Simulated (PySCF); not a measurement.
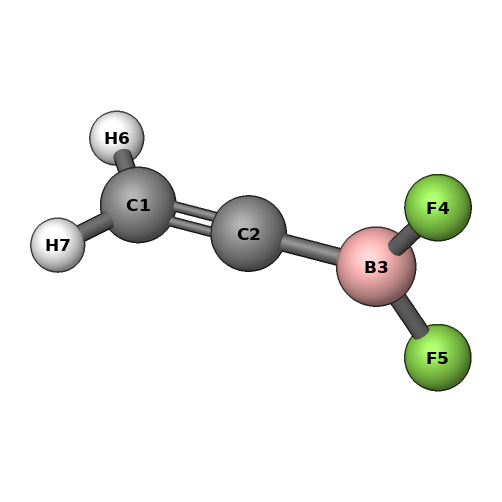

The questions are on Mulliken spin populations. The species is neutral and a spin doublet. The geometry was computed by an optimisation with GFN2-xTB. No frequency run is at hand to confirm it as a minimum. Level of theory: UKS B3LYP, pcH-1 on B C F H, non-relativistic (PySCF 2.14.0).

List the Mulliken spin populations.

| atom | value (e) |
| --- | --- |
| C1 | −0.16 |
| C2 | 0.90 |
| B3 | 0.07 |
| F4 | 0.02 |
| F5 | 0.02 |
| H6 | 0.07 |
| H7 | 0.07 |

Mulliken values depend strongly on the basis set. The geometry is semi-empirical. Around B such bond lengths and angles can be off by a tenth of an ångström or more and by several degrees, and values that hang on the shape move with them.

Time and hardware: the PySCF run behind this (7 atoms in its input) took 11 s (wall time) on one thread (processor not recorded).
